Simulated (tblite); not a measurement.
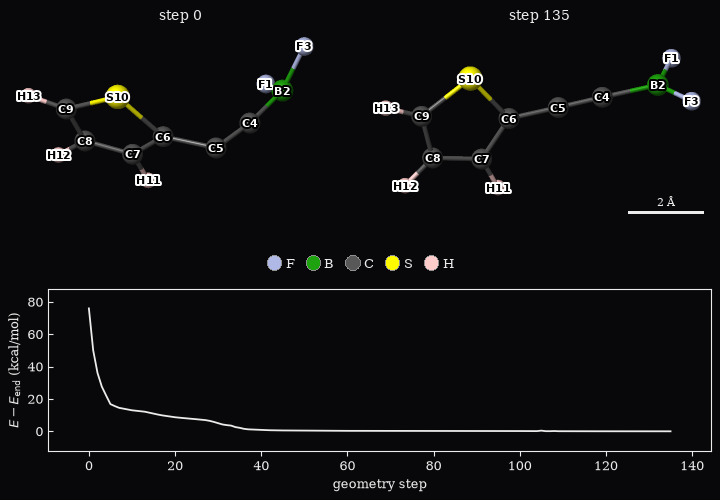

First and last geometry of a relaxation of C$_{6}$H$_{3}$BF$_{2}$S (charge +1, multiplicity 2), with the history of the run. A ball-and-stick model, seen from a free direction.

Level of theory: tblite, GFN2-xTB geometry optimisation, gas phase. 

Read the history and describe the run.

Answer. It converged. The atom that moves furthest after the best rigid fit is F3 (1.70 Å). Largest moves by element: F 1.70 Å, C 1.56 Å, H 1.22 Å, S 0.79 Å, B 0.50 Å. Near-neighbour distances that change, for instance: F1–B2 1.469 → 1.299 Å, B2–F3 1.443 → 1.299 Å, C4–C5 1.321 → 1.225 Å, C5–C6 1.461 → 1.370 Å. Among the angles between lasting bonds that change: C4–C5–C6 119.9° → 179.4°, C5–C6–S10 133.6° → 120.8°, C7–C6–S10 99.5° → 110.7°. Over 135 geometry steps the energy falls by 76.0 kcal/mol.

Cost: the GFN2-xTB geometry optimisation behind this (13 atoms in its input) took 0.8 s on one thread of Arm Neoverse V2, with a peak memory of 0.18 GiB. The host was shared with other jobs.
